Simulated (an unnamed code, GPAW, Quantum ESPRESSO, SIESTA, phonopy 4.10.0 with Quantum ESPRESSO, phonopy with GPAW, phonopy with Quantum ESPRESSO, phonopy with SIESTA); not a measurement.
# KSrCl3 (Pm-3m): frozen phonons in the unit cell

Wanted: relaxed cell and Γ modes of KSrCl3 (Pm-3m), from more than one program.

Program: Quantum ESPRESSO 7.5. Level of theory: DFT LDA, plane waves, GBRV ultrasoft pseudopotentials (first level). Results are calculated unless marked as measured.

The structure was built from a prototype and need not be the compound's stable phase.

## 1. Set-up

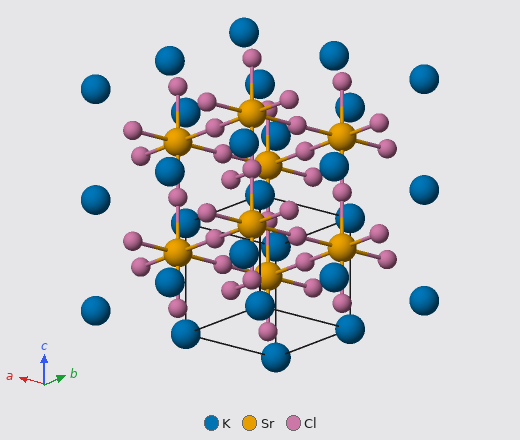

The cell as given, from a free direction (potassium blue, strontium orange, chlorine pink). 2×2×2 cells are drawn. Some periodic images of atoms are drawn too.

## 2. A probe with smearing

A cheap run with smearing and empty bands tells whether the crystal has a gap, which sets the smearing width and the k meshes later on.

This step: DFT LDA, scalar-relativistic, plane waves, PAW; PAW set soft_1 (unnamed code).

input.yaml reads:

```yaml
crystal:
  lattice:
    - [5.8604, 0.0, 0.0]
    - [0.0, 5.8604, 0.0]
    - [0.0, 0.0, 5.8604]
  atoms:
    - { symbol: K, position: [0.0, 0.0, 0.0] }
    - { symbol: Sr, position: [0.5, 0.5, 0.5] }
    - { symbol: Cl, position: [0.5, 0.5, 0.0] }
    - { symbol: Cl, position: [0.5, 0.0, 0.5] }
    - { symbol: Cl, position: [0.0, 0.5, 0.5] }
kpoints:
  mp_grid: { grid: [4, 4, 4] }
hamiltonian:
  xc: lda
  pseudopotentials: { kind: paw, paw: { folder: soft_1 }, xc_functional: pbe }
scf:
  occupations: { method: gaussian, width: 0.1 }
output:
  forces: true
  stress: true
  eigenvalues: true
```

Launch:

```console
$ dft run input.yaml --threads 4 --pin off --max-ram 9216MiB --backend cpu --events-out ev --progress --plain --runs-dir out
```

Numbers of over 12 decimals in the logs are rounded to 6 here.

Output:

```text
Engine: dft, aarch64-unknown-linux-gnu
Pseudopotentials: kind: paw
Pseudopotential: K, paw, valence charge 9, recommended cutoff 420 eV (normal), soft_1/K.paw
Pseudopotential: Sr, paw, valence charge 10, recommended cutoff 420 eV (normal), soft_1/Sr.paw
Pseudopotential: Cl, paw, valence charge 7, recommended cutoff 420 eV (normal), soft_1/Cl.paw
Functional definition: SPW92
  exchange = slater_x
  correlation = pw_c
Crystal: 5 atoms, lattice volume = 201.271 Å³
Basis set: ecut = 420 eV, 3887 PW (Γ)
Bands: 25, of which v1, the nominal top of the filled ones, is band 20 counted from 1 (19 counted from 0)
Symmetry: 48 space group operations
Space group: Pm-3m (ITA 221), of the structure as read, at distance tolerance 5.9e-5 Å
k-points: 10 of 64
Non-local potential: K, projectors of the file, l = 0: 3, l = 1: 2, l = 2: 2
Non-local potential: Sr, projectors of the file, l = 0: 3, l = 1: 2, l = 2: 2
[...]
Σ components = -8083.150283   (vs F -8083.150283, Δ=0.00e0)
--- Forces (eV/Å), atoms counted from 1 ---
  atom   1  K     -0.00000000     0.00000000     0.00000000
  atom   2  Sr     0.00000000     0.00000000     0.00000000
  atom   3  Cl     0.00000000    -0.00000000    -0.00000000
  atom   4  Cl    -0.00000000    -0.00000000     0.00000000
  atom   5  Cl     0.00000000     0.00000000     0.00000000
  max |Σ_I F_I| component: 9.53e-30 eV/Å
--- Stress (GPa, compression-positive) ---
       -3.304149      -0.000000       0.000000
       -0.000000      -3.304149       0.000000
        0.000000       0.000000      -3.304149
  P = ⅓ Tr σ = -3.3041 GPa (-33.041 kbar)
--- Band table (eV; the first three rows and the last of 10) ---
  k-point 0: bands = [... 16 lower, -0.6191, -0.5159, -0.5159, -0.5159, 3.6423, 5.4981, 5.4981, 5.4981]
  k-point 1: bands = [... 16 lower, -0.7078, -0.6589, -0.5462, -0.5462, 4.1454, 5.5869, 5.8972, 5.8972]
  k-point 2: bands = [... 16 lower, -0.8415, -0.6977, -0.5567, -0.5567, 5.1398, 5.3595, 5.6903, 6.4230]
  k-point 9: bands = [... 16 lower, -1.3964, -0.2737, -0.2737, -0.2737, 5.2943, 6.5192, 6.5192, 6.5192]
[key lines of the parts left out:]
SCF converged after 8 iterations
Free energy (F): -8083.150283 eV
Fermi energy:    1.686378 eV
```

Run time: 2 s. Hardware: 4 threads of Arm Neoverse V1, shared host; peak memory 0.41 GiB.

Numbers from this step:

```
pressure          : -3.304 GPa
gap on the k-mesh : 3.916 eV
volume per atom   : 40.25 Å³
```

A gap of 3.9 eV opens on this mesh, so the crystal is taken as an insulator; the start stands at -3.3 GPa.

## 3. The level's own cell, Quantum ESPRESSO LDA

A level has its own equilibrium cell, which is sought here; levels that aren't relaxed below take the first one's cell. Plane waves with GBRV ultrasoft potentials: the basis doesn't move with the atoms and converges with the cutoff.

This step: DFT LDA, plane waves, GBRV ultrasoft pseudopotentials (Quantum ESPRESSO 7.5).

relax.py reads:

```python
import os
import numpy as np
from ase.io import read, write
from ase.calculators.espresso import Espresso, EspressoProfile
from ase.constraints import FixSymmetry
from ase.optimize import BFGS
from ase.filters import FrechetCellFilter

def calculator(label):
    return Espresso(profile=EspressoProfile(command='mpirun -n 4 pw.x -nk 4', pseudo_dir=os.path.abspath('pseudo')), directory=label,
                    pseudopotentials={'K': 'K.upf', 'Sr': 'Sr.upf', 'Cl': 'Cl.upf'}, kpts=(4, 4, 4),
                    input_data=dict(ecutwfc=54.0, ecutrho=324.0, occupations='smearing', smearing='gaussian', degauss=0.002, conv_thr=1e-10,
                                    mixing_beta=0.7, electron_maxstep=200, tprnfor=True, tstress=True, disk_io='none'))

atoms = read('POSCAR')
atoms.set_constraint(FixSymmetry(atoms, symprec=1e-3))
atoms.calc = calculator('relax')
opt = BFGS(FrechetCellFilter(atoms), trajectory='relax.traj')
if not opt.run(fmax=0.002, steps=80):
    raise RuntimeError('relaxation not converged')
print('cell', atoms.cell.cellpar().round(4), 'volume per atom', round(atoms.get_volume() / len(atoms), 4))
```

POSCAR reads:

```
K  Sr Cl
 1.0000000000000000
     5.8604000000000003    0.0000000000000000    0.0000000000000000
     0.0000000000000000    5.8604000000000003    0.0000000000000000
     0.0000000000000000    0.0000000000000000    5.8604000000000003
 K   Sr  Cl 
   1   1   3
Direct
  0.0000000000000000  0.0000000000000000  0.0000000000000000
  0.5000000000000000  0.5000000000000000  0.5000000000000000
  0.5000000000000000  0.5000000000000000  0.0000000000000000
  0.5000000000000000  0.0000000000000000  0.5000000000000000
  0.0000000000000000  0.5000000000000000  0.5000000000000000
```

Launch:

```console
$ python relax.py
```

Output:

```text
[clock times left out]
Step          Energy          fmax
BFGS:    0    -3099.356716        0.836288
BFGS:    1    -3099.386173        0.813912
BFGS:    2    -3099.742840        0.358497
BFGS:    3    -3099.800698        0.124817
BFGS:    4    -3099.808107        0.011925
BFGS:    5    -3099.808153        0.000394
cell [ 5.4836  5.4836  5.4836 90.     90.     90.    ] volume per atom 32.9784
```

The steps of the relaxation:

```tsv
step	energy less that of the first step (eV)	volume (Å³)
1	0.0000	201.27
2	-0.0295	199.83
3	-0.3861	177.24
4	-0.4440	161.26
5	-0.4514	165.24
6	-0.4514	164.89
```

```tsv
conventional cell, symmetrised	before	after	change
a (Å)	5.860	5.484	-6.4 %
b (Å)	5.860	5.484	-6.4 %
c (Å)	5.860	5.484	-6.4 %
volume (Å³/atom)	40.25	32.98	-18.1 %
```

The relaxed structure:

```cif
data_structure
_symmetry_space_group_name_H-M 'P 1'
_symmetry_Int_Tables_number 1
_cell_length_a 5.4836
_cell_length_b 5.4836
_cell_length_c 5.4836
_cell_angle_alpha 90.000
_cell_angle_beta 90.000
_cell_angle_gamma 90.000
_cell_volume 164.89
loop_
_atom_site_label
_atom_site_type_symbol
_atom_site_fract_x
_atom_site_fract_y
_atom_site_fract_z
_atom_site_occupancy
K1 K 0.00000 0.00000 0.00000 1
Sr2 Sr 0.50000 0.50000 0.50000 1
Cl3 Cl 0.50000 0.50000 0.00000 1
Cl4 Cl 0.50000 0.00000 0.50000 1
Cl5 Cl 0.00000 0.50000 0.50000 1
```

Worked out from the results:

| Item | Value |
| --- | --- |
| volume per atom | 32.98 Å³ |

The cutoff is raised for this step, since the stress converges more slowly than the forces and a low one would shrink the cell.

## 4. Forces on displaced atoms, Quantum ESPRESSO LDA (own cell)

At the zone centre all cells move alike, so single atoms of the unit cell are moved, by 0.03 Å along the few directions that symmetry leaves unlike.

forces.py reads:

```python
import os
import numpy as np
from ase.io import read, write
from ase.calculators.espresso import Espresso, EspressoProfile
from glob import glob

def calculator(label):
    return Espresso(profile=EspressoProfile(command='mpirun -n 4 pw.x -nk 4', pseudo_dir=os.path.abspath('pseudo')), directory=label,
                    pseudopotentials={'K': 'K.upf', 'Sr': 'Sr.upf', 'Cl': 'Cl.upf'}, kpts=(4, 4, 4),
                    input_data=dict(ecutwfc=40.0, ecutrho=240.0, occupations='smearing', smearing='gaussian', degauss=0.002, conv_thr=1e-10,
                                    mixing_beta=0.7, electron_maxstep=200, tprnfor=True, tstress=False, disk_io='none'))

forces = []
for name in sorted(glob('POSCAR-*')):
    atoms = read(name, format='vasp')
    atoms.calc = calculator(name.replace('POSCAR', 'disp'))
    forces.append(atoms.get_forces())
    print(name, 'energy', round(atoms.get_potential_energy(), 6), 'eV  largest force', round(float(abs(forces[-1]).max()), 5), 'eV/A', flush=True)
np.save('forces.npy', np.array(forces))
```

POSCAR reads:

```
K  Sr Cl
 1.0000000000000000
     5.4836095999999968    0.0000000000000000    0.0000000000000000
     0.0000000000000000    5.4836095999999968    0.0000000000000000
     0.0000000000000000    0.0000000000000000    5.4836095999999968
 K   Sr  Cl 
   1   1   3
Direct
  0.0000000000000000  0.0000000000000000  0.0000000000000000
  0.5000000000000000  0.5000000000000000  0.5000000000000000
  0.5000000000000000  0.5000000000000000  0.0000000000000000
  0.5000000000000000  0.0000000000000000  0.5000000000000000
  0.0000000000000000  0.5000000000000000  0.5000000000000000
```

displace.py reads:

```python
import phonopy
from phonopy.interface.calculator import read_crystal_structure, write_supercells_with_displacements

cell, info = read_crystal_structure('POSCAR', interface_mode='vasp')
ph = phonopy.Phonopy(cell, supercell_matrix=[1, 1, 1], primitive_matrix='P')
ph.generate_displacements(distance=0.03)
write_supercells_with_displacements('vasp', ph.supercell, ph.supercells_with_displacements)
ph.save('phonopy_disp.yaml')
print(len(ph.supercells_with_displacements), 'displaced supercells of', len(ph.supercell), 'atoms')
```

Launch:

```console
$ python displace.py
$ python forces.py
```

Output:

```text
POSCAR-001 energy -3099.772675 eV  largest force 0.0115 eV/A
POSCAR-002 energy -3099.769528 eV  largest force 0.19585 eV/A
POSCAR-003 energy -3099.77083 eV  largest force 0.16242 eV/A
```

The largest force components lie between 0.011 and 0.20 eV/Å. The forces are taken at 40 Ry, well under the cutoff of the relaxation, so they carry a larger basis error.

## 5. Force constants by phonopy, Quantum ESPRESSO LDA (own cell)

Forces over shifts give the constants, symmetry fills in the rest, and the drift of the forces is removed so that the acoustic modes vanish at Γ.

phonons.py reads:

```python
import numpy as np
import phonopy

ph = phonopy.load('phonopy_disp.yaml', produce_fc=False, is_nac=False)
f = np.load('forces.npy')
ph.forces = f - f.mean(axis=1, keepdims=True)
ph.produce_force_constants()
ph.symmetrize_force_constants()
ph.run_qpoints([[0, 0, 0]])
print('THz', np.round(ph.qpoints.frequencies[0], 3))
ph.set_irreps([0, 0, 0], degeneracy_tolerance=0.05)
ph.show_irreps()
```

Launch:

```console
$ python phonons.py
```

Output:

```text
THz [-2.24  -2.24  -2.24  -1.449 -1.449 -1.449 -0.    -0.    -0.     2.087
  2.087  2.087  8.32   8.32   8.32 ]

-------------------------------
  Irreducible representations
-------------------------------
q-point: [0. 0. 0.]
Point group: m-3m
Point group at q-point: m-3m

Original rotation matrices:

     1         2         3         4         5         6
 --------  --------  --------  --------  --------  --------
  1  0  0  -1  0  0   0 -1  0   0  1  0  -1  0  0   1  0  0
  0  1  0   0 -1  0   1  0  0  -1  0  0   0 -1  0   0  1  0
  0  0  1   0  0 -1   0  0  1   0  0 -1   0  0  1   0  0 -1

     7         8         9        10        11        12
 --------  --------  --------  --------  --------  --------
  0  1  0   0 -1  0   1  0  0  -1  0  0   0 -1  0   0  1  0
 -1  0  0   1  0  0   0 -1  0   0  1  0  -1  0  0   1  0  0
  0  0  1   0  0 -1   0  0 -1   0  0  1   0  0 -1   0  0  1

    13        14        15        16        17        18
 --------  --------  --------  --------  --------  --------
 -1  0  0   1  0  0   0  1  0   0 -1  0   0  0  1   0  0 -1
  0  1  0   0 -1  0   1  0  0  -1  0  0   1  0  0  -1  0  0
  0  0 -1   0  0  1   0  0 -1   0  0  1   0  1  0   0 -1  0

    19        20        21        22        23        24
 --------  --------  --------  --------  --------  --------
  0  0  1   0  0 -1   0  0  1   0  0 -1   0  0  1   0  0 -1
  0 -1  0   0  1  0  -1  0  0   1  0  0   0  1  0   0 -1  0
  1  0  0  -1  0  0   0 -1  0   0  1  0  -1  0  0   1  0  0

    25        26        27        28        29        30
 --------  --------  --------  --------  --------  --------
  0  0 -1   0  0  1   0  0 -1   0  0  1   0  0 -1   0  0  1
  1  0  0  -1  0  0   0 -1  0   0  1  0  -1  0  0   1  0  0
  0 -1  0   0  1  0  -1  0  0   1  0  0   0  1  0   0 -1  0

    31        32        33        34        35        36
 --------  --------  --------  --------  --------  --------
  0  0 -1   0  0  1   0  1  0   0 -1  0   1  0  0  -1  0  0
[...]
37        38        39        40        41        42
 --------  --------  --------  --------  --------  --------
[...]
43        44        45        46        47        48
 --------  --------  --------  --------  --------  --------
[...]
Transformation matrix:

 1.000  0.000  0.000
 0.000  1.000  0.000
 0.000  0.000  1.000

Rotation matrices after transformation matrix:

     E         i        C4        S4       C4^2       sgh
 --------  --------  --------  --------  --------  --------
[...]
C4        S4       C4^2       sgh       C2        sgd
 --------  --------  --------  --------  --------  --------
[...]
C4^2       sgh       C2        sgd       C3        S6
 --------  --------  --------  --------  --------  --------
[...]
C2        sgd       C3        S6        C4        S4
 --------  --------  --------  --------  --------  --------
[...]
C3        S6        C2        sgd       C3        S6
 --------  --------  --------  --------  --------  --------
[...]
C4        S4        C3        S6        C4        S4
 --------  --------  --------  --------  --------  --------
[...]
0  1  0   0 -1  0   0  0  1   0  0 -1   0  0  1   0  0 -1
  1  0  0  -1  0  0   1  0  0  -1  0  0   0 -1  0   0  1  0

    C3        S6        C2        sgd       C3        S6
 --------  --------  --------  --------  --------  --------
  0 -1  0   0  1  0  -1  0  0   1  0  0   0 -1  0   0  1  0
  0  0  1   0  0 -1   0  0  1   0  0 -1   0  0 -1   0  0  1
 -1  0  0   1  0  0   0  1  0   0 -1  0   1  0  0  -1  0  0

    C2        sgd       C3        S6        C4        S4
 --------  --------  --------  --------  --------  --------
 -1  0  0   1  0  0   0  1  0   0 -1  0   1  0  0  -1  0  0
  0  0 -1   0  0  1   0  0 -1   0  0  1   0  0 -1   0  0  1
  0 -1  0   0  1  0  -1  0  0   1  0  0   0  1  0   0 -1  0

Character table:

  1 (  -2.240): T1u
    ( 3,   0.0) ( 3, 180.0) ( 1,   0.0) ( 1, 180.0) ( 1, 180.0) ( 1,   0.0)
    ( 1,   0.0) ( 1, 180.0) ( 1, 180.0) ( 1,   0.0) ( 1, 180.0) ( 1,   0.0)
    ( 1, 180.0) ( 1,   0.0) ( 1, 180.0) ( 1,   0.0) ( 0,   0.0) ( 0,   0.0)
    ( 1, 180.0) ( 1,   0.0) ( 0,   0.0) ( 0,   0.0) ( 1,   0.0) ( 1, 180.0)
    ( 0,   0.0) ( 0,   0.0) ( 1, 180.0) ( 1,   0.0) ( 0,   0.0) ( 0,   0.0)
    ( 1,   0.0) ( 1, 180.0) ( 0,   0.0) ( 0,   0.0) ( 1,   0.0) ( 1, 180.0)
    ( 0,   0.0) ( 0,   0.0) ( 1, 180.0) ( 1,   0.0) ( 0,   0.0) ( 0,   0.0)
    ( 1, 180.0) ( 1,   0.0) ( 0,   0.0) ( 0,   0.0) ( 1,   0.0) ( 1, 180.0)

  4 (  -1.449): T2u
    ( 3,   0.0) ( 3, 180.0) ( 1, 180.0) ( 1,   0.0) ( 1, 180.0) ( 1,   0.0)
    ( 1, 180.0) ( 1,   0.0) ( 1, 180.0) ( 1,   0.0) ( 1,   0.0) ( 1, 180.0)
    ( 1, 180.0) ( 1,   0.0) ( 1,   0.0) ( 1, 180.0) ( 0,   0.0) ( 0,   0.0)
    ( 1,   0.0) ( 1, 180.0) ( 0,   0.0) ( 0,   0.0) ( 1, 180.0) ( 1,   0.0)
    ( 0,   0.0) ( 0,   0.0) ( 1,   0.0) ( 1, 180.0) ( 0,   0.0) ( 0,   0.0)
    ( 1, 180.0) ( 1,   0.0) ( 0,   0.0) ( 0,   0.0) ( 1, 180.0) ( 1,   0.0)
    ( 0,   0.0) ( 0,   0.0) ( 1,   0.0) ( 1, 180.0) ( 0,   0.0) ( 0,   0.0)
    ( 1,   0.0) ( 1, 180.0) ( 0,   0.0) ( 0,   0.0) ( 1, 180.0) ( 1,   0.0)

  7 (   0.000): T1u
[...]
10 (   2.087): T1u
[...]
13 (   8.320): T1u
    ( 3,   0.0) ( 3, 180.0) ( 1,   0.0) ( 1, 180.0) ( 1, 180.0) ( 1,   0.0)
    ( 1,   0.0) ( 1, 180.0) ( 1, 180.0) ( 1,   0.0) ( 1, 180.0) ( 1,   0.0)
    ( 1, 180.0) ( 1,   0.0) ( 1, 180.0) ( 1,   0.0) ( 0,   0.0) ( 0,   0.0)
    ( 1, 180.0) ( 1,   0.0) ( 0,   0.0) ( 0,   0.0) ( 1,   0.0) ( 1, 180.0)
    ( 0,   0.0) ( 0,   0.0) ( 1, 180.0) ( 1,   0.0) ( 0,   0.0) ( 0,   0.0)
    ( 1,   0.0) ( 1, 180.0) ( 0,   0.0) ( 0,   0.0) ( 1,   0.0) ( 1, 180.0)
    ( 0,   0.0) ( 0,   0.0) ( 1, 180.0) ( 1,   0.0) ( 0,   0.0) ( 0,   0.0)
    ( 1, 180.0) ( 1,   0.0) ( 0,   0.0) ( 0,   0.0) ( 1,   0.0) ( 1, 180.0)
```

Numbers from this step:

* highest optical zone-centre mode (no LO-TO term): 277.5 cm⁻¹
* lowest optical zone-centre mode: -74.73 cm⁻¹

No LO-TO term; unit eigenvectors of the mass-weighted matrix. Modes at Γ, with each element's share of the kinetic energy (negative means imaginary):

```tsv
mode	frequency (cm⁻¹)	symmetry	K %	Sr %	Cl %
1	-74.7	T1u	64	0	36
2	-74.7	T1u	64	0	36
3	-74.7	T1u	64	0	36
4	-48.4	T2u	0	0	100
5	-48.4	T2u	0	0	100
6	-48.4	T2u	0	0	100
7	0.0	T1u	17	38	46
8	0.0	T1u	17	38	46
9	0.0	T1u	17	38	46
10	69.6	T1u	19	39	43
11	69.6	T1u	19	39	43
12	69.6	T1u	19	39	43
13	277.5	T1u	0	24	76
14	277.5	T1u	0	24	76
15	277.5	T1u	0	24	76
```

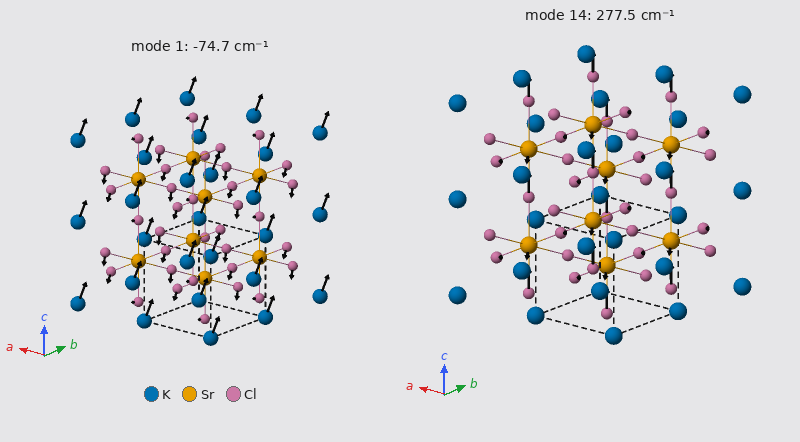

Displacement patterns of modes 1 and 14 at Γ; arrows are exaggerated. 2×2×2 cells are drawn. Some periodic images of atoms are drawn too.

The lowest optical mode at Γ is imaginary, 75i cm⁻¹.

## 6. Displaced cells, GPAW LDA

Plane waves don't move with the atoms and converge with the cutoff; the PAW setups add fixed atomic parts.

This step: DFT LDA, scalar-relativistic, plane waves, GPAW PAW setups (GPAW 26.7.0).

forces.py reads:

```python
import os
import numpy as np
from ase.io import read, write
from gpaw import GPAW, PW, FermiDirac
from glob import glob
from ase.parallel import parprint, world

def calculator(label):
    return GPAW(mode=PW(500), xc='LDA', kpts={'size': (4, 4, 4), 'gamma': True}, occupations=FermiDirac(0.01),
                convergence={'forces': 1e-4, 'density': 1e-7}, maxiter=200, txt=label + '.txt')

forces = []
for name in sorted(glob('POSCAR-*')):
    atoms = read(name, format='vasp')
    atoms.calc = calculator(name.replace('POSCAR', 'disp'))
    forces.append(atoms.get_forces())
    parprint(name, 'energy', round(atoms.get_potential_energy(), 6), 'eV  largest force', round(float(abs(forces[-1]).max()), 5), 'eV/A', flush=True)
if world.rank == 0:
    np.save('forces.npy', np.array(forces))
```

POSCAR is that of step 4.

displace.py is that of step 4.

Launch:

```console
$ python displace.py
$ mpirun -n 4 gpaw python forces.py
```

Output:

```text
POSCAR-001 energy -20.889176 eV  largest force 0.01156 eV/A
POSCAR-002 energy -20.885986 eV  largest force 0.20223 eV/A
POSCAR-003 energy -20.887277 eV  largest force 0.16661 eV/A
```

Worked out from the results:

- net force left over, by displaced cell: 0, 1.00e-5, 2.00e-5 eV/Å

The largest force components lie between 0.012 and 0.20 eV/Å.

[end of part 1 of 2]

[Host names and launcher messages were left out of these logs when they were recorded.]

[Logs are printed without paths, hosts, clocks, repeated set-up lines and the standing remarks that a program may print on its own settings, such as how far it seeks lower states.]

[Hosts, paths, dates, database ids (printed as entryN), source tags and the programs' standing remarks are cut or masked in the printed files.]
